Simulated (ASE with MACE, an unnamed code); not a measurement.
# Hydroxylated alpha-Al2O3(0001) and trimethylgallium: energies of the steps

Which steps of the reaction of trimethylgallium with hydroxylated alpha-Al2O3(0001) release energy, and how far does that hang on the level of theory?

Calculated with the unnamed code: Kohn-Sham DFT, PBE+D3(BJ), PAW (set soft_2), plane waves; cutoff 420 eV, fermi-dirac smearing of 0.025 eV (for the slabs). Every cell is relaxed with this functional, then solved at fixed geometry with r2SCAN+D4, PBE+D3(BJ) on a denser mesh, PBE, RPBE+D3(BJ) and HSE06+D3(BJ). Cutoffs: 420 eV for PBE+D3(BJ), PBE, RPBE+D3(BJ) and HSE06+D3(BJ); 500 eV for r2SCAN+D4.

**The cells**

The cell holds 76 atoms: 16 Al, 36 O and 24 H. Its edges and angles: a = 9.580 Å, b = 9.580 Å, c = 22.300 Å, α = 90.0°, β = 90.0°, γ = 120.0°. It derives from Al2O3 (hydroxylated alpha-Al2O3(0001)). The starting structure: Corundum (0001), 2 x 2 cells, three layers of O, the outer two all OH (lattice constants typed as starting values near PBE's), about 15 Å of vacuum, lower atoms held. Vacuum lies along c. 32 atoms are held.

- Trimethylgallium on hydroxylated alpha-Al2O3(0001): one whole molecule of trimethylgallium lowered over an O-H group, eased by MACE.
- Trimethylgallium after losing CH4 on hydroxylated alpha-Al2O3(0001): the H of one O-H group replaced by the Ga fragment of trimethylgallium less one ligand, eased by MACE.
- Trimethylgallium fragment with one ligand changed to OH on hydroxylated alpha-Al2O3(0001): the bound fragment with one more ligand replaced by OH, eased by MACE.

Molecules sit alone in boxes of 12 to 16 Å, at Γ at every level, with a smearing of 0.01 eV.

The input of the single point on the relaxed bare surface:

```yaml
crystal:
  lattice:
    - [9.58, 0.0, 0.0]
    - [-4.79, 8.29652, 0.0]
    - [0.0, 0.0, 22.3]
  atoms:
    - { symbol: Al, position: [0.00466, 0.99967, 0.14506] }
    - { symbol: Al, position: [0.34142, 0.17341, 0.22808] }
    - { symbol: Al, position: [0.17243, 0.33447, 0.1296] }
    - { symbol: Al, position: [0.17153, 0.3337, 0.24452] }
    [... 70 atom lines left out ...]
    - { symbol: H, position: [0.75832, 0.74072, 0.31756] }
    - { symbol: H, position: [0.75941, 0.51138, 0.31848] }
kpoints:
  mp_grid: { grid: [1, 1, 1] }
hamiltonian:
  xc: pbe
  dispersion: d3bj
scf:
  occupations: { method: fermi_dirac, width: 0.025 }
output:
  forces: true
  populations: true
  dos:
    method: { smearing: { sigma: 0.08 } }
    de: 0.1
    projected:
      site_lists:
        Al: [Al]
        H: [H]
        O: [O]
        slab: [... 76 sites ...]
  eigenvalues: true
  write_density: true
  write_potential: true
  volumetric_format: npy
```

| cell | formula | k-mesh | relaxation steps | gain on relaxing (eV) | free energy, PBE+D3(BJ) (eV) | Kohn-Sham gap (eV) | time of its runs on this page |
| --- | --- | --- | --- | --- | --- | --- | --- |
| hydroxylated alpha-Al2O3(0001) | Al16H24O36 | 1×1×1 | 3 | 0.02 | -29478.692 | 4.34 | – |
| trimethylgallium on hydroxylated alpha-Al2O3(0001) | Al16GaH33C3O36 | 1×1×1 | 27 | 0.42 | -34159.624 | 4.25 | – |
| trimethylgallium after losing CH4 on hydroxylated alpha-Al2O3(0001) | Al16GaH29C2O36 | 1×1×1 | 33 | 0.51 | -33844.578 | 4.30 | – |
| trimethylgallium fragment with one ligand changed to OH on hydroxylated alpha-Al2O3(0001) | Al16GaH27CO37 | 1×1×1 | 10 | 0.23 | -34129.075 | 4.18 | – |
| CH4 | H4C | 1×1×1 | 4 | 0.10 | -315.741 | 8.89 | 32 s |
| H2O | H2O | 1×1×1 | 4 | 0.15 | -599.231 | 6.23 | 30 s |
| trimethylgallium | GaH9C3 | 1×1×1 | 4 | 0.01 | -4680.260 | 4.86 | – |

The gap is that between the highest filled and lowest empty Kohn-Sham level; a dash marks none computed or no clear gap. Times come from shared hosts and are rough.

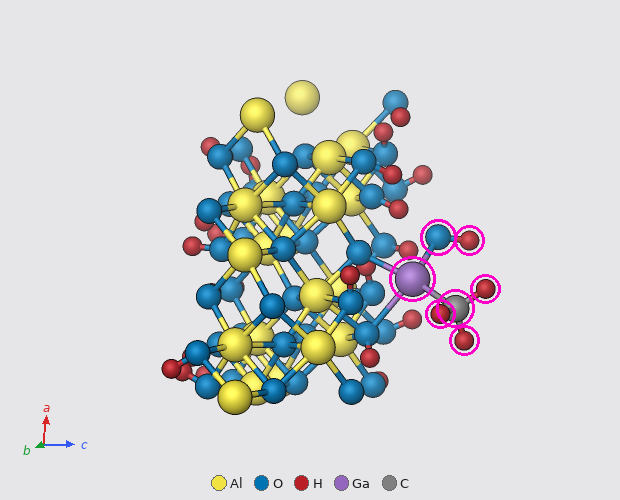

Trimethylgallium fragment with one ligand changed to OH on hydroxylated alpha-Al2O3(0001), relaxed; added atoms are ringed. Bonds to atoms that aren't drawn are left out. Some periodic images of atoms are drawn too.

**Reaction energies**

Products less reactants, from the free energies above and their like at the other levels, in eV; negative values release energy:

| change | PBE+D3(BJ) | r2SCAN+D4 | PBE+D3(BJ), denser mesh | PBE | RPBE+D3(BJ) | HSE06+D3(BJ) |
| --- | --- | --- | --- | --- | --- | --- |
| adsorption of trimethylgallium | -0.67 | - | -0.69 | 0.01 | -0.87 | -0.75 |
| ligand exchange: surface + trimethylgallium → bound fragment + CH4 | -1.37 | - | -1.38 | -0.89 | -1.78 | -1.48 |
| co-reactant step: bound fragment + H2O → OH + CH4 | -1.01 | -1.16 | -1.00 | -1.08 | -0.89 | -1.03 |

Worked for the first row at PBE+D3(BJ): (-34159.624) − (-29478.692) − (-4680.260) = -0.672 eV (from unrounded energies).

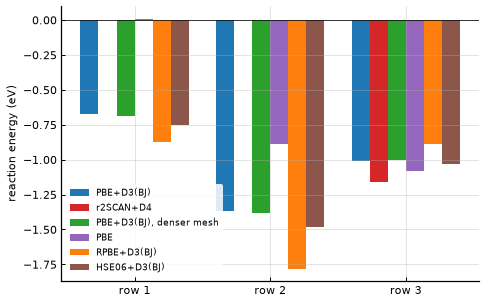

Reaction energies by row of the table and level of theory.

**What the relaxations did**

Bonds are pairs closer than 1.18 times the sum of covalent radii, pairs of two metal atoms left out; a bond counts as made or broken only if it crosses from under that bound to over 1.3 times, or back. All concern the added atoms.

| cell | bonds to the surface at the end | nearest contact (Å) | made in DFT | broken in DFT | largest move (Å) |
| --- | --- | --- | --- | --- | --- |
| trimethylgallium on hydroxylated alpha-Al2O3(0001) | none | H–H 1.79 | none | none | 1.98 |
| trimethylgallium after losing CH4 on hydroxylated alpha-Al2O3(0001) | 2 Ga–O | Ga–O 1.90 | 1 Ga–O | none | 4.12 |
| trimethylgallium fragment with one ligand changed to OH on hydroxylated alpha-Al2O3(0001) | 2 Ga–O | O–H 1.74 | none | none | 0.96 |

**Findings**

Row 1 releases 0.67 eV at PBE+D3(BJ). The molecule stays whole, with no bond to the surface by this rule (its most stretched bond, C–Ga, goes from 1.98 Å in the gas to 2.02 Å). At the same geometries the levels give -0.87 (RPBE+D3(BJ)) to 0.01 eV (PBE), the denser mesh moves it by -0.02 eV and the D3 term supplies -0.68 eV of it. Row 2 releases 1.37 eV at PBE+D3(BJ). At the same geometries the levels give -1.78 (RPBE+D3(BJ)) to -0.89 eV (PBE), the denser mesh moves it by -0.01 eV and the D3 term supplies -0.48 eV of it. Row 3 releases 1.01 eV at PBE+D3(BJ). At the same geometries the levels give -1.16 (r2SCAN+D4) to -0.89 eV (RPBE+D3(BJ)), the denser mesh leaves it within 0.01 eV and the D3 term supplies +0.07 eV of it. Counted from the adsorbed state, the exchange releases 0.69 eV, with the by-product taken away as gas.

Limits: These are static energies with no barriers, zero-point energy or heat. Where a gas molecule is taken up, its entropy is lost, which at room temperature and above is worth several tenths of an eV to over 1 eV a molecule and isn't counted. All slabs, the starting one too, were first eased by a machine-learned potential, and one starting arrangement a cell was relaxed; others may lie lower. Only one face is changed, and the cells carry no dipole correction. Levels with D3 or D4 differ in the size of their dispersion terms as well as in the functional. In some runs the program notes that the exchange-correlation potential is rough where the density is thin.

Runs without a result, left out: r2SCAN+D4, timeout.

Measured cost of this study's runs, whether or not they are used above, on shared hosts:

| program | run | level | formula | atoms | k-mesh | cutoff | hardware | runs | wall time |
| --- | --- | --- | --- | --- | --- | --- | --- | --- | --- |
| unnamed code | SCF | PBE+D3(BJ) | various | 3 to 89 | 1×1×1 to 2×2×1 | 420 eV | 4 threads of Arm Neoverse V1 | 8 | 1.3 to 34 s each |
| unnamed code | relaxation of atoms | PBE+D3(BJ) | various | 3 to 89 | 1×1×1 | 420 eV | 4 threads of Arm Neoverse V1 | 7 | 4.8 s to 4.3 min each |
| unnamed code | SCF and DOS | PBE+D3(BJ) | various | 3 to 89 | 1×1×1 | 420 eV | 4 threads of Arm Neoverse V1 | 7 | 1.5 to 18 s each |
| unnamed code | SCF | r2SCAN+D4 | various | 3 to 89 | 1×1×1 | 500 eV | 4 threads of Arm Neoverse V1 | 6 | 14 to 45 s each |
| unnamed code | SCF (stopped at its time limit) | r2SCAN+D4 | GaH9C3 | 13 | 1×1×1 | 500 eV | 4 threads of Arm Neoverse V1 | 1 | 68 s |
| unnamed code | SCF | PBE | various | 3 to 89 | 1×1×1 | 420 eV | 4 threads of Arm Neoverse V1 | 7 | 1.3 to 9.4 s each |
| unnamed code | SCF | RPBE+D3(BJ) | various | 3 to 89 | 1×1×1 | 420 eV | 4 threads of Arm Neoverse V1 | 7 | 1.4 to 10 s each |
| unnamed code | SCF | HSE06+D3(BJ) | various | 3 to 89 | 1×1×1 | 420 eV | 4 threads of Arm Neoverse V1 | 7 | 4.9 s to 2.7 min each |

[Logs are printed without paths, hosts, clocks, repeated set-up lines and the standing remarks that a program may print on its own settings, such as how far it seeks lower states.]

[Hosts, paths, dates, database ids (printed as entryN), source tags and the programs' standing remarks are cut or masked in the printed files.]
